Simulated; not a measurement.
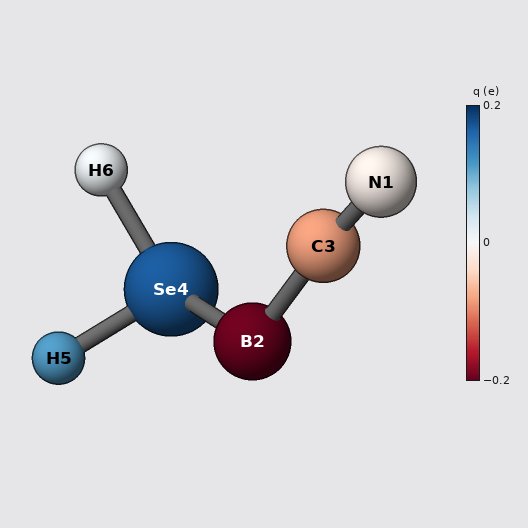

Atoms are coloured by their Mulliken charges. Computed geometry: PBE-D4/def2-SVP optimisation. No frequency run is at hand to confirm it as a minimum. Properties computed with RKS PBE-D4/def2-SVP.

**Which atom carries the highest charge (most positive or least negative)?**

Se4 (0.17 e).

**And the lowest?**

B2 (−0.19 e).

List the Mulliken charges.

| atom | value (e) |
| --- | --- |
| N1 | −0.01 |
| B2 | −0.19 |
| C3 | −0.08 |
| Se4 | 0.17 |
| H5 | 0.11 |
| H6 | 0.01 |

Mulliken values depend strongly on the basis set and can even reverse the polarity of a bond.

Time and hardware: the run behind this (6 atoms in its input) took 27 s on 2 threads of Arm Neoverse V2. The host was shared, so the time is rough. The program was a development build.
